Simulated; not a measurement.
# An F vacancy in rocksalt LiF, 63 atoms, charge 0, part 2 of 3

PAW.

### 4 Nudged elastic band for the jump

The input, in.yaml:

```yaml
crystal:
  lattice:
    - [8.015185, 0.000000, 0.000000]
    - [0.000000, 8.015185, 0.000000]
    - [0.000000, 0.000000, 8.015185]
  atoms:
    - { symbol: F, position: [0.250098, 0.999675, 0.000385] }
    - { symbol: F, position: [0.250050, 0.999657, 0.500384] }
    - { symbol: F, position: [0.250015, 0.499667, 0.000364] }
    - { symbol: F, position: [0.750095, 0.999665, 0.000347] }
    - { symbol: F, position: [0.750120, 0.999668, 0.500426] }
    - { symbol: F, position: [0.750090, 0.499705, 0.000343] }
    - { symbol: F, position: [0.750093, 0.499651, 0.500400] }
    - { symbol: F, position: [0.999926, 0.249540, 0.000407] }
    - { symbol: F, position: [0.998814, 0.248290, 0.500395] }
    - { symbol: F, position: [0.999978, 0.749819, 0.000318] }
    - { symbol: F, position: [0.998767, 0.750973, 0.500426] }
    - { symbol: F, position: [0.500226, 0.249507, 0.000398] }
    - { symbol: F, position: [0.501319, 0.248339, 0.500410] }
    - { symbol: F, position: [0.500170, 0.749798, 0.000364] }
    - { symbol: F, position: [0.501371, 0.750955, 0.500372] }
    - { symbol: F, position: [0.999960, 0.999626, 0.250201] }
    - { symbol: F, position: [0.000001, 0.999706, 0.750565] }
    - { symbol: F, position: [0.998828, 0.499619, 0.248996] }
    - { symbol: F, position: [0.998804, 0.499659, 0.751724] }
    - { symbol: F, position: [0.500268, 0.999602, 0.250291] }
    - { symbol: F, position: [0.500262, 0.999685, 0.750494] }
    - { symbol: F, position: [0.501366, 0.499672, 0.249117] }
    - { symbol: F, position: [0.501373, 0.499658, 0.751649] }
    - { symbol: F, position: [0.250122, 0.248307, 0.249095] }
    - { symbol: F, position: [0.250098, 0.248313, 0.751776] }
    - { symbol: F, position: [0.250131, 0.750964, 0.249030] }
    - { symbol: F, position: [0.250179, 0.751049, 0.751711] }
    - { symbol: F, position: [0.750073, 0.249563, 0.250306] }
    - { symbol: F, position: [0.750097, 0.249536, 0.750513] }
    - { symbol: F, position: [0.750070, 0.749709, 0.250280] }
    - { symbol: F, position: [0.750076, 0.749823, 0.750502] }
    - { symbol: Li, position: [0.999676, 0.999587, 0.000404] }
    - { symbol: Li, position: [0.998769, 0.999652, 0.500438] }
    - { symbol: Li, position: [0.998916, 0.499696, 0.000291] }
    - { symbol: Li, position: [0.994688, 0.499614, 0.500506], spin: 0.167 }
    - { symbol: Li, position: [0.500507, 0.999529, 0.000446] }
    - { symbol: Li, position: [0.501417, 0.999689, 0.500410] }
    - { symbol: Li, position: [0.501331, 0.499763, 0.000383] }
    - { symbol: Li, position: [0.505569, 0.499547, 0.500354], spin: 0.167 }
    - { symbol: Li, position: [0.250033, 0.248264, 0.000383] }
    - { symbol: Li, position: [0.250202, 0.244104, 0.500258], spin: 0.167 }
    - { symbol: Li, position: [0.250068, 0.750992, 0.000548] }
    - { symbol: Li, position: [0.250105, 0.755114, 0.500355], spin: 0.167 }
    - { symbol: Li, position: [0.750168, 0.249328, 0.000351] }
    - { symbol: Li, position: [0.750143, 0.248435, 0.500416] }
    - { symbol: Li, position: [0.750118, 0.750065, 0.000246] }
    - { symbol: Li, position: [0.750034, 0.750917, 0.500502] }
    - { symbol: Li, position: [0.250195, 0.999609, 0.249169] }
    - { symbol: Li, position: [0.250028, 0.999612, 0.751705] }
    - { symbol: Li, position: [0.250060, 0.499576, 0.244917], spin: 0.167 }
    - { symbol: Li, position: [0.250159, 0.499626, 0.755893], spin: 0.167 }
    - { symbol: Li, position: [0.750127, 0.999637, 0.249976] }
    - { symbol: Li, position: [0.750151, 0.999757, 0.750878] }
    - { symbol: Li, position: [0.750234, 0.499709, 0.249146] }
    - { symbol: Li, position: [0.750043, 0.499621, 0.751688] }
    - { symbol: Li, position: [0.000331, 0.249876, 0.250617] }
    - { symbol: Li, position: [0.000472, 0.249800, 0.750109] }
    - { symbol: Li, position: [0.000279, 0.749379, 0.250693] }
    - { symbol: Li, position: [0.000399, 0.749348, 0.750170] }
    - { symbol: Li, position: [0.500041, 0.249836, 0.250469] }
    - { symbol: Li, position: [0.499837, 0.249756, 0.750256] }
    - { symbol: Li, position: [0.499999, 0.749344, 0.250723] }
    - { symbol: Li, position: [0.499732, 0.749495, 0.750087] }
  symmetry: { detect: false }
kpoints:
  mp_grid: { grid: [1, 1, 1], shift: [0.25, 0.25, 0.25] }
hamiltonian:
  xc: pbesol
magnetization:
  spin_polarized: true
scf:
  occupations: { method: fermi_dirac, width: 0.01 }
neb:
  images: 5
  f_tol: 0.06
  max_iterations: 90
  relax_end_points: true
  final_atoms:
    - { symbol: F, position: [0.250098, 0.999675, 0.000385] }
    - { symbol: F, position: [0.250050, 0.999657, 0.500384] }
    - { symbol: F, position: [0.250015, 0.499667, 0.000364] }
    - { symbol: F, position: [0.750095, 0.999665, 0.000347] }
    - { symbol: F, position: [0.750120, 0.999668, 0.500426] }
    - { symbol: F, position: [0.750090, 0.499705, 0.000343] }
    - { symbol: F, position: [0.750093, 0.499651, 0.500400] }
    - { symbol: F, position: [0.999926, 0.249540, 0.000407] }
    - { symbol: F, position: [0.998814, 0.248290, 0.500395] }
    - { symbol: F, position: [0.999978, 0.749819, 0.000318] }
    - { symbol: F, position: [0.998767, 0.750973, 0.500426] }
    - { symbol: F, position: [0.500226, 0.249507, 0.000398] }
    - { symbol: F, position: [0.501319, 0.248339, 0.500410] }
    - { symbol: F, position: [0.500170, 0.749798, 0.000364] }
    - { symbol: F, position: [0.501371, 0.750955, 0.500372] }
    - { symbol: F, position: [0.999960, 0.999626, 0.250201] }
    - { symbol: F, position: [0.000001, 0.999706, 0.750565] }
    - { symbol: F, position: [0.998828, 0.499619, 0.248996] }
    - { symbol: F, position: [0.998804, 0.499659, 0.751724] }
    - { symbol: F, position: [0.500268, 0.999602, 0.250291] }
    - { symbol: F, position: [0.500262, 0.999685, 0.750494] }
    - { symbol: F, position: [0.501366, 0.499672, 0.249117] }
    - { symbol: F, position: [0.501373, 0.499658, 0.751649] }
    - { symbol: F, position: [0.250122, 0.248307, 0.249095] }
    - { symbol: F, position: [0.250098, 0.248313, 0.751776] }
    - { symbol: F, position: [0.250000, 0.500000, 0.500000] }
    - { symbol: F, position: [0.250179, 0.751049, 0.751711] }
    - { symbol: F, position: [0.750073, 0.249563, 0.250306] }
    - { symbol: F, position: [0.750097, 0.249536, 0.750513] }
    - { symbol: F, position: [0.750070, 0.749709, 0.250280] }
    - { symbol: F, position: [0.750076, 0.749823, 0.750502] }
    - { symbol: Li, position: [0.999676, 0.999587, 0.000404] }
    - { symbol: Li, position: [0.998769, 0.999652, 0.500438] }
    - { symbol: Li, position: [0.998916, 0.499696, 0.000291] }
    - { symbol: Li, position: [0.994688, 0.499614, 0.500506], spin: 0.167 }
    - { symbol: Li, position: [0.500507, 0.999529, 0.000446] }
    - { symbol: Li, position: [0.501417, 0.999689, 0.500410] }
    - { symbol: Li, position: [0.501331, 0.499763, 0.000383] }
    - { symbol: Li, position: [0.505569, 0.499547, 0.500354], spin: 0.167 }
    - { symbol: Li, position: [0.250033, 0.248264, 0.000383] }
    - { symbol: Li, position: [0.250202, 0.244104, 0.500258], spin: 0.167 }
    - { symbol: Li, position: [0.250068, 0.750992, 0.000548] }
    - { symbol: Li, position: [0.250105, 0.755114, 0.500355], spin: 0.167 }
    - { symbol: Li, position: [0.750168, 0.249328, 0.000351] }
    - { symbol: Li, position: [0.750143, 0.248435, 0.500416] }
    - { symbol: Li, position: [0.750118, 0.750065, 0.000246] }
    - { symbol: Li, position: [0.750034, 0.750917, 0.500502] }
    - { symbol: Li, position: [0.250195, 0.999609, 0.249169] }
    - { symbol: Li, position: [0.250028, 0.999612, 0.751705] }
    - { symbol: Li, position: [0.250060, 0.499576, 0.244917], spin: 0.167 }
    - { symbol: Li, position: [0.250159, 0.499626, 0.755893], spin: 0.167 }
    - { symbol: Li, position: [0.750127, 0.999637, 0.249976] }
    - { symbol: Li, position: [0.750151, 0.999757, 0.750878] }
    - { symbol: Li, position: [0.750234, 0.499709, 0.249146] }
    - { symbol: Li, position: [0.750043, 0.499621, 0.751688] }
    - { symbol: Li, position: [0.000331, 0.249876, 0.250617] }
    - { symbol: Li, position: [0.000472, 0.249800, 0.750109] }
    - { symbol: Li, position: [0.000279, 0.749379, 0.250693] }
    - { symbol: Li, position: [0.000399, 0.749348, 0.750170] }
    - { symbol: Li, position: [0.500041, 0.249836, 0.250469] }
    - { symbol: Li, position: [0.499837, 0.249756, 0.750256] }
    - { symbol: Li, position: [0.499999, 0.749344, 0.250723] }
    - { symbol: Li, position: [0.499732, 0.749495, 0.750087] }
```

Launch:

```sh
> dft run in.yaml --threads 8 --pin off --max-ram 118750MiB --runs-dir r --events-out ev --progress --plain --backend cuda --devices 0, --max-vram 170GiB
```

Output:

```text
Pseudopotentials: kind: paw
Functional definition: PBEsol
  exchange = pbesol_x
  correlation = pbesol_c
parallel-image band execution: 3 concurrent image workers
NEB image 0
Crystal: 63 atoms, lattice volume = 514.921 Å³
Basis set: ecut = 420 eV, 10059 PW (Γ), exchange–correlation on 108×108×108 points (8 copies of the dense FFT grid, shifted against one another)
Bands: 221, of which v1, the nominal top of the filled ones, is band 157 counted from 1 (156 counted from 0)
Symmetry: 1 space group operations
k-points: 1
Non-local potential: F, projectors of the file, l = 0: 2, l = 1: 2, l = 2: 1
Non-local potential: Li, projectors of the file, l = 0: 3, l = 1: 2, l = 2: 1
PAW form: soft (Blöchl's): semilocal exchange-correlation on the pseudo side does not see the compensation charge
PAW frozen core: F, regenerated for the run's functional, and the local potential with it (the file was generated under x = pbe(κ = 0.804, μ = 0.2195149727645171), c = pbe(β = 0.06672455060314922))
PAW one-centre angular grid: F, 110 points (default); XC on 64 Gauss nodes
PAW one-centre angular grid: Li, 110 points (default); XC on 64 Gauss nodes
Initial density: superposition of atomic densities (chi_scale 0.1, normalization cell, long waves kept (reshape's long-wave potential 0.36 eV rms))
Starting moments: Σ|m| = 1.002 μB on 6 of 63 sites
Initial wavefunctions: pseudopotential atomic-orbital guess
Functional: x = pbesol(κ = 0.804, μ = 0.12345679012345678), c = pbesol(β = 0.046)
SCF iter   1: F=—  HF=-31405.778340 eV  |F-HF|=—  |Δ(HF+E_count)|=         —  Δρ=3.56e-2 (↑3.01e-2 ↓3.56e-2)  dr2=1.28e1  dr2_m=3.74e-1  M=0.994 μB ∫|m|=1.009 μB  β_m=0.30  ethr=3.10e-3  ⟨swp⟩=6.0  Hψ=1896  notcnv=0  defer=48
preconditioner: auto → Resta (q_TF=auto, 2.511 Å⁻¹)  ε∞=2.8  [insulator: Δε(μ)=0.115 eV  Ē_g=19.160 eV  σ=0.010 eV  W_gap=0.99  n_scr=146 (ndim 8)  ℏωp=25.8 eV  f_vac=0.000  D(μ)=0.62/eV (n_scr^D=0)  ε∞_Penn≈2.8]
spin=Collinear: Resta preconditioning applied to the charge; magnetization (m = ρ↑ − ρ↓) channel mixes plain (no charge-response kernel on spin).
[... 12 lines of SCF cycles left out ...]
SCF iter  11: F=-31405.169352 eV  HF=-31405.169353 eV  |F-HF|=6.01e-8  |Δ(HF+E_count)|=   2.01e-6  Δρ=1.66e-6 (↑1.57e-6 ↓1.66e-6)  dr2=3.81e-8  dr2_m=1.68e-9  M=1.000 μB ∫|m|=1.010 μB  β_m=0.75  ethr=3.19e-11  ⟨swp⟩=2.0  Hψ=1340  notcnv=0
SCF iter  12: F=-31405.169352 eV  HF=-31405.169352 eV  |F-HF|=5.03e-9  |Δ(HF+E_count)|=   5.03e-8  Δρ=9.29e-7 (↑9.29e-7 ↓9.03e-7)  dr2=1.05e-8  dr2_m=2.93e-10  M=1.000 μB ∫|m|=1.010 μB  ethr=1.22e-11  ⟨swp⟩=1.0  Hψ=1008  notcnv=0
SCF 1 converged in 12 iterations: F = -31405.169352 eV  dr2 = 1.05e-8
NSCF: frozen V_eff on 1 k-points
NEB image 6
[... 2 lines left out ...]
spin=Collinear: Resta preconditioning applied to the charge; magnetization (m = ρ↑ − ρ↓) channel mixes plain (no charge-response kernel on spin).
[... 5 lines left out ...]
spin-set hold released at iteration 6 (site moments contracting): the magnetisation degrees of freedom join the quasi-Newton model from the next iteration; the mixer history was flushed
NSCF: frozen V_eff on 1 k-points
NEB end point (image 0): max|allowed force component| = 1.934e-2 eV/Å (the criterion of neb.relax_end_points is 1.200e-2)
NEB end point (image 6): max|allowed force component| = 2.329e-1 eV/Å (the criterion of neb.relax_end_points is 1.200e-2)
NEB image 0, for its relaxation
[... 1 line left out ...]
Starting moments: Σ|m| = 1.002 μB on 6 of 63 sites; this step starts from the density that it was given
[... 1 line left out ...]
[... from here the SCF cycle lines were not kept, up to the last twenty ...]
[... 1 line left out ...]
spin=Collinear: Resta preconditioning applied to the charge; magnetization (m = ρ↑ − ρ↓) channel mixes plain (no charge-response kernel on spin).
NEB image 0, for its relaxation
[... 1 line left out ...]
spin=Collinear: Resta preconditioning applied to the charge; magnetization (m = ρ↑ − ρ↓) channel mixes plain (no charge-response kernel on spin).
NEB image 0
[... 1 line left out ...]
[... 8 lines left out ...]
Internal energy: -31403.175843 eV  (E = F + TS)
E sigma→0 (E₀):  -31403.175843 eV
Fermi energy:    8.442172 eV
--- Per-component energies (eV) ---
  E_band       = -3718.487203
  E_kinetic    = 7157.567046
  E_local      = -20414.382684  (includes V_loc(G=0)·N_el)
  E_nonlocal   = 1233.198249
  E_hartree    = 7179.743826
  E_xc         = -2812.222770
  E_vxc        = -3631.176321  (∫ρ·V_xc dr)
  E_paw        = -6637.927178  (= ΣΔE_a)
  E_vpaw       = -2423.252980  (= ΣTr[D̂ρ^β])
  E_aug_tail   = 0.065205  (compensation charges beyond the density's cutoff)
  E_ewald      = -17110.533258
  E_core_change = 1.315722  (= ΣΔE_core)
  E_smearing   = -0.000000  (= −TS)
  E_closure    = 0.000000  (closes the sum)
  Σ components = -31403.175843   (vs F -31403.175843, Δ=0.00e0)
--- Forces (eV/Å), atoms counted from 1 ---
  atom   1  F      0.00000807    -0.00049573     0.00049713
  atom   2  F      0.00006914    -0.00082115    -0.00006015
[... 12 atoms left out ...]
  atom  15  F      0.00003238     0.00106519     0.00107109
[... 3 atoms left out ...]
  atom  19  F     -0.00017448    -0.00100233     0.00001276
[... 2 atoms left out ...]
  atom  22  F     -0.00016971    -0.00108817    -0.00111121
[... 12 atoms left out ...]
  atom  35  Li     0.00094230     0.00050133    -0.00058504
[... 3 atoms left out ...]
  atom  39  Li    -0.00096509     0.00060279    -0.00048626
[... 1 atom left out ...]
  atom  41  Li    -0.00001545    -0.00220712    -0.00018058
[... 1 atom left out ...]
  atom  43  Li    -0.00024777    -0.00652273    -0.00711779
  atom  44  Li    -0.00003664     0.00156261     0.00157122
[... 1 atom left out ...]
  atom  46  Li    -0.00003378    -0.00192509     0.00118903
  atom  47  Li    -0.00001047    -0.00259571    -0.00290371
[... 2 atoms left out ...]
  atom  50  Li     0.00025318     0.00712395     0.00654683
  atom  51  Li    -0.00002739     0.00024010     0.00220810
  atom  52  Li     0.00001249    -0.00119470     0.00193022
  atom  53  Li    -0.00000508    -0.00156716    -0.00157591
  atom  54  Li     0.00000649     0.00283211     0.00259551
[... 9 atoms left out ...]
  max |Σ_I F_I| component: 1.34e-4 eV/Å
--- Band table (eV) ---
[... 2 lines left out ...]
--- NEB band (7 images, 8 band iterations, 571 SCF iterations, 66 more in tests of the images' electronic states and relaxations of end points) ---
  forward barrier  = 1.993787 eV
  backward barrier = 1.993904 eV
  lagrangian_above_aufbau_ev (what the smearing adds, to first order; not taken off the barriers): saddle image -0.000000 eV, end points -0.000000 and -0.000000 eV
  climbing image's point = a first-order saddle point (lowest curvatures found: -7.45 and 0.09 eV/Å²)
  energies are F+E_penalty+E_count in eV, relative to image 0
  image     s (Å)  Δ vs image 0  max|band force component| (eV/Å)     M (μB)  M_abs (μB)
      0    0.0000      0.000000                                 —    +1.0000      1.0105
      1    0.5308      0.341251                          8.955e-3    +1.0000      1.0110
      2    1.0615      1.214240                          1.505e-2    +1.0000      1.0151
  *   3    1.5920      1.993787                          6.994e-3    +1.0000      1.0461
      4    2.1219      1.214497                          1.559e-2    +1.0000      1.0150
      5    2.6520      0.342115                          9.000e-3    +1.0000      1.0109
      6    3.1821     -0.000117                                 —    +1.0000      1.0103
  saddle-point geometry (image 3):
  cell:  # Å, volume = 514.9211 Å³
    - [8.015185, 0.0, 0.0]
    - [0.0, 8.015185, 0.0]
    - [0.0, 0.0, 8.015185]
  atoms:
    - { symbol: F, position: [0.25010428514859606, 1.0003986315438613, -0.0003595579850074388] }
    - { symbol: F, position: [0.2501282542978142, 1.003871899261145, 0.5025593559384249] }
[... 12 atoms left out ...]
    - { symbol: F, position: [0.510764430469562, 0.7574556025577687, 0.508217501011132] }
[... 3 atoms left out ...]
    - { symbol: F, position: [1.0013581180388893, 0.5010754347154022, 0.7490235944812723] }
[... 2 atoms left out ...]
    - { symbol: F, position: [0.5107596873619689, 0.4918160166803266, 0.24257825488323306] }
[... 12 atoms left out ...]
    - { symbol: Li, position: [1.0025633513076966, 0.5079531835985294, 0.4920632243342663] }
[... 3 atoms left out ...]
    - { symbol: Li, position: [0.4976514016463607, 0.507972500257717, 0.49208737762845045] }
[... 1 atom left out ...]
    - { symbol: Li, position: [0.2500651990068289, 0.24020714764467072, 0.5021252213974086] }
[... 1 atom left out ...]
    - { symbol: Li, position: [0.25007800667476565, 0.7755842054961041, 0.5263555776974147] }
[... 6 atoms left out ...]
    - { symbol: Li, position: [0.2501386432374557, 0.4736839793150036, 0.22445451029998062] }
    - { symbol: Li, position: [0.2501463574776755, 0.49791025338222067, 0.7598316989471655] }
[... 12 atoms left out; the next input holds them all, rounded ...]
```

Wall time 19 s (1 × NVIDIA GB200 with 8 threads of Arm Neoverse-V2, shared host); peak host memory 2.1 GiB.

Images of the final band:

```
image  path (Å)  energy (eV)  F26: x      y  z (Å)
    0      0.00        0.000   2.005  6.019  1.997
    1      0.53        0.341   2.005  5.718  2.297
    2      1.06        1.214   2.005  5.367  2.648
    3      1.59        1.994   2.005  5.006  3.009
    4      2.12        1.214   2.005  4.646  3.370
    5      2.65        0.342   2.005  4.295  3.720
    6      3.18        0.000   2.005  3.996  4.019
```

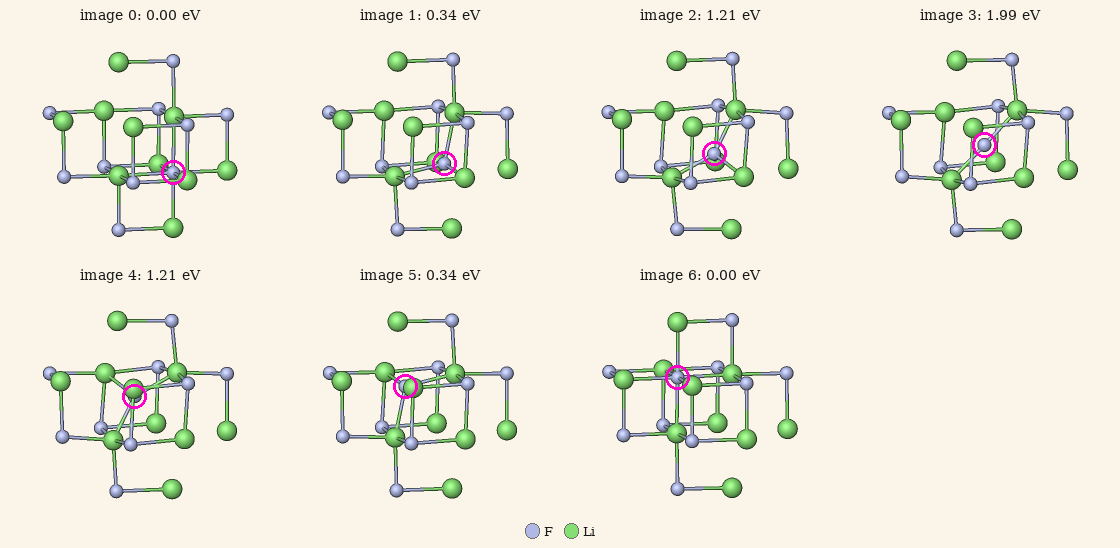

The atoms about the path in each image; F26 is ringed.

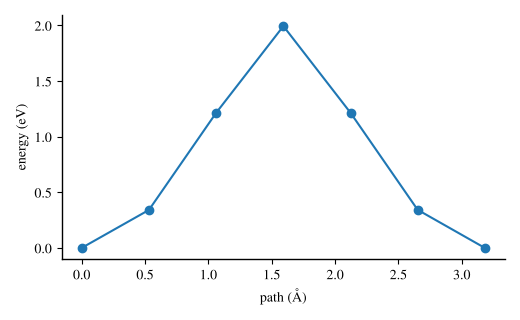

Energy along the path.

At the highest image the nearest atoms to F26 are Li43 at 1.71 Å, Li50 at 1.71 Å, Li35 at 2.38 Å, Li39 at 2.38 Å, Li58 at 2.39 Å.

The barrier read from these images is 1.99 eV, at the single k point (¼, ¼, ¼) in a cell of 63 atoms.

[end of part 2 of 3]
